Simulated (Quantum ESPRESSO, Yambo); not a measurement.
# Quasiparticle gap of SnS2 (1T monolayer) in Yambo, part 2 of 2

How does a plane-wave GW calculation on SnS2 (1T monolayer) run from the first input to the gap?

Quantum ESPRESSO 7.5 and Yambo 5.3.0; PBE and many-body steps on it, plane waves. Known limits of the many-body steps: not at the basis limit; no spin-orbit coupling.

So far. Step 2 (Ground state): The gap is indirect, with the least direct gap 0.22 eV higher. Step 3 (Empty states on the mesh, 6×6×1 mesh, 100 bands): On this mesh the gap is 1.563 eV.

**5. Screening and self-energy, 6×6×1 mesh, 100 bands, screening to 108.8 eV**

G0W0 replaces the xc potential by the self-energy, built once from these orbitals. Only a window of levels is corrected, while the sums run over the empty bands that the input names.

This step: G0W0 on PBE, plane waves, norm-conserving pseudopotentials.

gw1.in

```
HF_and_locXC
gw0
dyson
ppa
em1d
rim_cut
rim_w
RandQpts= 3000000
RandGvec= 100 RL
CUTGeo= "slab z"
RandGvecW= 9 RL
EXXRLvcs= 84 Ry
VXCRLvcs= 336 Ry
Chimod= "HARTREE"
% BndsRnXp
 1 | 100 |
%
NGsBlkXp= 8 Ry
% LongDrXp
 1 | 1 | 0 |
%
% GbndRnge
 1 | 100 |
%
DysSolver= "n"
ExtendOut
PPAPntXp= 27.21138 eV
% QPkrange
 2 | 2 | 16 | 19 |
 4 | 4 | 16 | 19 |
 1 | 1 | 16 | 19 |
%
```

Launch:

```
$ OMP_NUM_THREADS=2 mpirun -n 4 yambo -F gw1.in -J gw1 -C gw1 > gw1.log
```

What it wrote:

```text
 Yambo, version 5.3.0

 [02] CORE Variables Setup
 =========================

  [... cell, symmetries and grids as in the set-up ...]

  [02.05] Energies & Occupations
  ==============================

  [X] === General ===
  [X] Electronic Temperature                        :  0.000000  0.000000 [eV K]
  [X] Bosonic    Temperature                        :  0.000000  0.000000 [eV K]
  [X] Finite Temperature mode                       : no
  [X] El. density                                   :  0.19067E+24 [cm-3]
  [X] Fermi Level                                   : -1.472907 [eV]

  [X] === Gaps and Widths ===
  [X] Conduction Band Min                           :  1.563148 [eV]
  [X] Valence Band Max                              :  0.000000 [eV]
  [X] Filled Bands                                  :  17
  [X] Empty Bands                                   :   18  100
  [X] Direct Gap                                    :  1.797267 [eV]
  [X] Direct Gap localized at k                     :   4
  [X] Indirect Gap                                  :  1.563148 [eV]
  [X] Indirect Gap between kpts                     :   2   4
  [X] Last valence band width                       :  0.560806 [eV]
  [X] 1st conduction band width                     :  1.274001 [eV]

 [03] Transferred momenta grid and indexing
 ==========================================

 IBZ Q-points                                      :   7
 BZ  Q-points                                      :   36

 K/Q-points units:
 rlu = crystal or reduced units; cc = cartesian coordinates; iku = interal k-units

 Q [1]          [rlu]:  0.000000  0.000000  0.000000
 Q [2]          [rlu]: -0.25544E-17  0.16667       0.0000
 Q [3]          [rlu]: -0.51087E-17  0.33333       0.0000
 Q [4]          [rlu]:  0.76631E-17 -0.50000       0.0000
 Q [5]          [rlu]:  0.166667  0.166667  0.000000
 Q [6]          [rlu]:  0.166667  0.333333  0.000000
 Q [7]          [rlu]:  0.333333  0.333333  0.000000

 [04] Coloumb potential Random Integration (RIM)
 ===============================================

 Performing RIM of v_slab

  [04.01] RIM initialization
  ==========================

  * Diagonal components only detected *

  8 x (sBL volume)        :  0.045808 [a.u.]
  sBZ random points       :  3000000
  Points outside the sBZ  :  24000829
  RL volume               :  0.206136 [a.u.]
  Integrated volume       :  0.206128 [a.u.]

  [04.02] RIM integrals
  =====================

  Gamma point sphere radius             :  0.040553 [a.u.]
  Points outside the sphere             :  2398884
  [Int_sBZ(q=0) 1/q^2]*(Vol_sBZ)^(-1/3) =:  7.515217
                                 should be <:  7.795600

  Summary of Coulomb integrals for non-metallic bands |Q|[au] RIM/Bare

  Q [1] 0.100000E-4 0.964033 * Q [2] 0.172709 1.009679
  Q [5] 0.299141 1.028084 * Q [3] 0.345418 1.025441
  Q [6] 0.456945 1.018153 * Q [4] 0.518127 1.014935
  Q [7] 0.598282 1.011400
  Non-periodic chartesian directions : none
  Optical renormalization            :  28.34589 [au]
  Polarizability dimension           : length

 [05] Coloumb potential CutOffslab
 =================================

 Cut directionsZ
 Slab Cutoff:Z
 Symmetry test passed : yes

 [06] Dipoles
 ============

  [06.01] Setup: observables and procedures
  =========================================

  [WARNING] [x,Vnl] slows the Dipoles computation. To neglect it rename the ns.kb_pp file

 [07] Dynamic Dielectric Matrix (PPA)
 ====================================

 [WR./gw1//ndb.pp]---------------------------------------------------------------
  Brillouin Zone Q/K grids (IBZ/BZ)                :    7   36    7   36
  RL vectors                                       :  18639 [WF]
  Coulomb cutoff potential                         : slab z
  Electronic Temperature                           :  0.000000 [K]
  Bosonic    Temperature                           :  0.000000 [K]
  PPA    diel. fun.  energies                      : Perdew, Burke & Ernzerhof(X)+Perdew, Burke & Ernzerhof(C)
  wavefunctions                                    : Perdew, Burke & Ernzerhof(X)+Perdew, Burke & Ernzerhof(C)
  Global Gauge                                     : length
  X matrix size                                    :   475
  X band range                                     :    1  100
  X e/h energy range                               : -1.000000 -1.000000 [eV]
  X Time ordering                                  : R
  X Hxc Kernel                                     : HARTREE
  X Drude frequency                                :  0.000000  0.000000
  X poles                                          :  100.0000 [o/o]
  RL vectors in the sum                            :  18639
  [r,Vnl] included                                 : yes
  Field direction                                  :  0.707107E-5  0.707107E-5   0.00000
  BZ energy Double Grid                            : no
  BZ energy DbGd points                            : 0
  BZ Q point size factor                           : -1.000000
  X Optical Averaged directions                    : none

 [08] Local Exchange-Correlation + Non-Local Fock
 ================================================

 [VXC] Plane waves :  125187
 [EXS] Plane waves :  15665

 QP @ state[ 1 ] K range:  1  2
 QP @ state[ 1 ] b range:  16  19
 QP @ state[ 2 ] K range:   4   4
 QP @ state[ 2 ] b range:  16  19

 [xc] Functional : Perdew, Burke & Ernzerhof(X)+Perdew, Burke & Ernzerhof(C)
 [xc] LIBXC used to calculate xc functional
  PP Number of Atomic Species                      :  2
  NLCC RL compoments                               :  125187
  PP Number of Atomic Species                      :  2
  NLCC RL compoments                               :  125187

 [xc] E_xc :  -22.34428 [Ha]
      E_xc :  -44.68856 [Ry]

  Local XC kind (lXC) : Perdew, Burke & Ernzerhof(X)+Perdew, Burke & Ernzerhof(C)
  Non-Local XC kind (nlXC) : Hartree-Fock

  Corrections @ K [1] :  [eV]
 <16|nlXC|16> = -16.03659  0.50927E-17 <16|lXC|16> = -13.56242  0.23602E-15
 <17|nlXC|17> = -16.03659 -0.11821E-16 <17|lXC|17> = -13.56242  0.59005E-16
 <18|nlXC|18> = -9.232402  0.10602E-17 <18|lXC|18> = -12.72255 -0.94408E-16
 <19|nlXC|19> = -6.687058  0.22423E-17 <19|lXC|19> = -10.93137 -0.94408E-16

  Corrections @ K [2] :  [eV]
 <16|nlXC|16> = -15.66432 -0.54160E-17 <16|lXC|16> = -12.40260 -0.37763E-15
 <17|nlXC|17> = -15.99623 -0.56588E-17 <17|lXC|17> = -13.50484  0.23602E-16
 <18|nlXC|18> = -9.729497 -0.47744E-18 <18|lXC|18> = -13.51639 -0.18882E-15
 <19|nlXC|19> = -6.545600 -0.12404E-17 <19|lXC|19> = -10.89920 -0.47204E-16

  Corrections @ K [4] :  [eV]
 <16|nlXC|16> = -15.91791 -0.30249E-17 <16|lXC|16> = -12.81513  0.14161E-15
 <17|nlXC|17> = -15.98393 -0.16357E-17 <17|lXC|17> = -13.33579 -0.47204E-16
 <18|nlXC|18> = -9.005317  0.45654E-18 <18|lXC|18> = -12.41370 -0.20062E-15
 <19|nlXC|19> = -6.372514 -0.42278E-18 <19|lXC|19> = -10.74007 -0.18729E-28

 [09] Dyson equation: Newton solver
 ==================================

  [09.01] RIM-W interpolation
  ===========================

  [WARNING] RIM-W works only for 2D semiconductors with slab cutoff
  Found compatible q grid: 2D
  q_min[ 1 ]:  0.16667      0.18334E-11   0.0000     [rlu]
   0.166667  0.083333  0.000000 [iku]
  q_min[ 2 ]:  0.25544E-17  0.16667       0.0000     [rlu]
   0.10389E-10  0.16667       0.0000     [iku]
  G-vectors :   9
  G-vectors loaded:   63
  Number of interpolated frequencies:  2

  Evaluating coefficients q = 0
  Evaluating coefficients q = 0

  [09.02] RIM-W integrals
  =======================

  8 x (sBL volume)        :  0.045808 [a.u.]
  sBZ random points       :  3000000
  Points outside the sBZ  :  24000829
  RL volume               :  0.206136 [a.u.]
  Integrated volume       :  0.206128 [a.u.]

  [09.03] RIM integrals
  =====================

  Comparison between head Wc = W - v averages: < Wc > [au] RIM-W/RIM

   < -Wc [Q = 1] > 0.287022E-1 0.269432E-4 * < -Wc [Q = 2] > 0.005036 0.004860
   < -Wc [Q = 3] > 0.957740E-3 0.940105E-3 * < -Wc [Q = 4] > 0.330983E-3 0.327331E-3
   < -Wc [Q = 5] > 0.001386 0.001358 * < -Wc [Q = 6] > 0.469621E-3 0.464894E-3
   < -Wc [Q = 7] > 0.228788E-3 0.227623E-3

  Comparison between head Wc = W - v averages: < Wc > [au] RIM-W/RIM

   < -Wc [G = 1,G`=0] > 0.287022E-1 0.269432E-4 * < -Wc [G = 2,G`=0] >-0.001883 0.000000
   < -Wc [G = 3,G`=0] >-0.001883 0.000000 * < -Wc [G = 4,G`=0] > 0.746123E-5  0.00000
   < -Wc [G = 5,G`=0] > 0.747895E-5  0.00000 * < -Wc [G = 6,G`=0] > 0.135948E-3  0.00000
   < -Wc [G = 7,G`=0] > 0.135928E-3  0.00000 * < -Wc [G = 8,G`=0] >-0.291924E-4  0.00000
   < -Wc [G = 9,G`=0] >-0.291909E-4  0.00000

 [10] G0W0 (W PPA)
 =================

 [  GW  ] Bands range     :    1  100
 [GW/PPA] G damping       :  0.100000 [eV]

 QP @ state[ 1 ] K range:  1  2
 QP @ state[ 1 ] b range:  16  19
 QP @ state[ 2 ] K range:   4   4
 QP @ state[ 2 ] b range:  16  19

  Sc/G bands                                       :    1  100
  Sc/G damping                                     :  0.100000 ev
  Sc bands terminator                              : no
  Sx RL components                                 :  15665

  QP @ state[ 1 ] K range                          :  1  2
  QP @ state[ 1 ] b range                          :  16  19
  QP @ state[ 2 ] K range                          :   4   4
  QP @ state[ 2 ] b range                          :  16  19
  GF energies kind                                 : Perdew, Burke & Ernzerhof(X)+Perdew, Burke & Ernzerhof(C)
  GF WF`s kind                                     : Perdew, Burke & Ernzerhof(X)+Perdew, Burke & Ernzerhof(C)
  Xs energies kind                                 : Perdew, Burke & Ernzerhof(X)+Perdew, Burke & Ernzerhof(C)
  Xs WF`s kind                                     : Perdew, Burke & Ernzerhof(X)+Perdew, Burke & Ernzerhof(C)

 [14] Game Over & Game summary
```

This step gave:

```
G0W0 gap on the points computed              : 3.117 eV
starting gap on the mesh                     : 1.563 eV
k of the valence top                         : 0, 0.1667, 0
k of the conduction bottom                   : 0, -0.5, 0
least direct G0W0 gap on the computed points : 3.400 eV
Z at the valence top                         : 0.7561
Z at the conduction bottom                   : 0.7826
```

The gap on the mesh goes from 1.56 eV to 3.12 eV, a correction of +1.55 eV. The start differs from the 1.63 eV found before because the two sample other k points.

Limits: finite bands, cutoff and mesh; no spin-orbit coupling. v1 is the top filled band, c1 the lowest empty one. The levels before and after the correction (eV, zero at the valence-band top of each column):

```
           conduction bottom  valence top
Kohn-Sham               1.56         0.00
     G0W0               3.12         0.00
```

```
                    level  energy (eV)
Kohn-Sham  (0 0.167 0) v2       -0.613
Kohn-Sham  (0 0.167 0) v1        0.000
Kohn-Sham  (0 0.167 0) c1        2.837
Kohn-Sham  (0 0.167 0) c2        4.634
Kohn-Sham   (0 -0.5 0) v2       -0.429
Kohn-Sham   (0 -0.5 0) v1       -0.234
Kohn-Sham   (0 -0.5 0) c1        1.563
Kohn-Sham   (0 -0.5 0) c2        4.796
     G0W0  (0 0.167 0) v2       -0.844
     G0W0  (0 0.167 0) v1        0.000
     G0W0  (0 0.167 0) c1        4.515
     G0W0  (0 0.167 0) c2        6.137
     G0W0   (0 -0.5 0) v2       -0.613
     G0W0   (0 -0.5 0) v1       -0.283
     G0W0   (0 -0.5 0) c1        3.117
     G0W0   (0 -0.5 0) c2        6.277
```

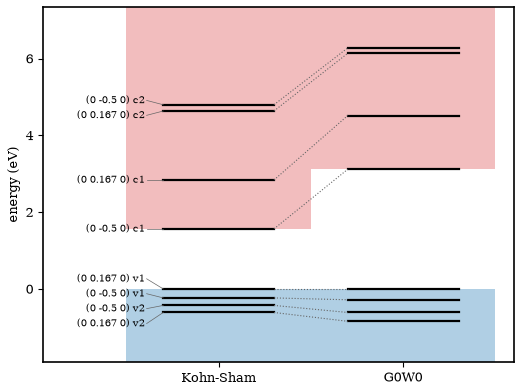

Levels before and after the correction. Shaded: valence and conduction bands.

**6. Where the time went**

Times are wall times on the hardware named with each run, good to a factor of about two.

```
                     step     time  memory (GiB)
             ground state     21 s           1.1
 empty states on the mesh     24 s           1.0
```

**7. Results**

```
PBE gap              : 1.63 eV, indirect
G0W0 gap on the mesh : 3.12 eV
GW settings          : 6×6×1 mesh, 100 bands, screening to 108.8 eV, Godby-Needs plasmon pole
known limits         : not at the basis limit; no spin-orbit coupling
```

In words: G0W0 moves the gap on the mesh from 1.56 eV to 3.12 eV (+1.55 eV), with Z of 0.76 and 0.78 at the edges. Only 3 of the mesh's irreducible points were corrected, so a valley elsewhere could overtake. The dearest step here is «screening and self-energy». Bands and cutoff are finite, so the gap is not at the basis limit. The miss can reach some tenths of an eV and take either sign; the mesh is an error of its own. In the G0W0 run levels were corrected at 3 k points alone, so a gap called «on the mesh» is the least over those, and an edge elsewhere would be missed. The many-body steps are scalar-relativistic: spin-orbit coupling is not in them.

[Paths, hosts, dates, memory and timing lines, banners, echoed tables and standing remarks are left out of the program output.]

[Logs are printed without paths, hosts, clocks, repeated set-up lines and the standing remarks that a program may print on its own settings, such as how far it seeks lower states.]

[Runs of the session that timed out or met a known fault of the program may be left out.]

[Hosts, paths, dates, database ids (printed as entryN), source tags and the programs' standing remarks are cut or masked in the printed files.]
